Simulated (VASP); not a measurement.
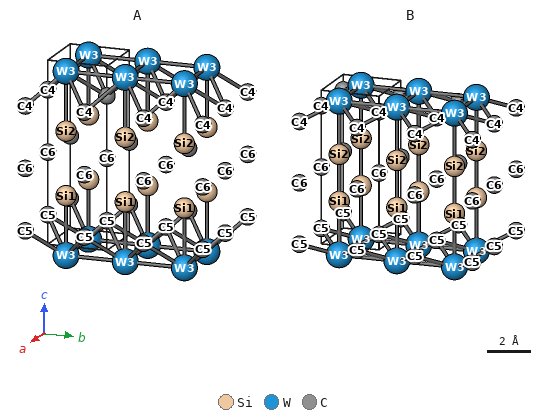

Two geometries of a crystal of Si2WC3 (a generated structure, set up in P4/mmm), drawn at one scale. One is the start of a relaxation, the other its converged end. A ball-and-stick model of the cell of the calculation, repeated 2 × 3 × 1 with one cell outlined, seen slightly off an axis.

Method: VASP 6.6.1, Kohn-Sham DFT of a periodic cell, PBE, VASP PAW PBE potentials, recommended. (plane-wave cutoff 520 eV; k-point mesh 6 × 6 × 2; occupations gaussian; smearing width 0.15 eV; no spin polarisation)

Which geometry has the lower energy?

Answer. Structure B is the relaxed one. The run lets cell and atoms move. The energy falls by 4.726 eV per cell of the calculation in 23 geometry steps. The largest force component goes from 1.9 to 0.021 eV/Å. Pressure: −35.55 GPa at the start and −0.68 GPa at the end. The largest moves relative to the cell, 0.46 Å, are those of C4 and C5. C4 goes along +c. Largest moves by element: C 0.46 Å, Si 0.17 Å. W stays in place. The volume changes by −20.7 %, with a = b 3.006 → 2.930 Å (−2.5 %), c 9.102 → 7.592 Å (−16.6 %). Among the contacts that change: C4–C5 2.930 → 1.526 Å, Si1–Si2 3.189 → 2.324 Å, W3–C4 2.582 → 2.208 Å, Si1–W3 2.957 → 2.634 Å. New near contacts form, among them: C4–C5 (2.93 → 1.53 Å). Among the angles between lasting bonds that change: W3–C5–W3 110.9° → 139.6°, W3–C5–W3 71.2° → 83.1°. The space group stays P4/mmm (No. 123). The volume changes by over a tenth within one run on a fixed set of plane waves, so the end point should be relaxed again from the new cell.

Time and hardware: the PBE cell relaxation behind this (6 atoms in its input) took 2.2 min of wall time on one MPI rank of Intel Xeon 6975P-C (Granite Rapids). Command: `mpirun -np 1 vasp_std > vasp.out`. The host was shared, so the time is rough.
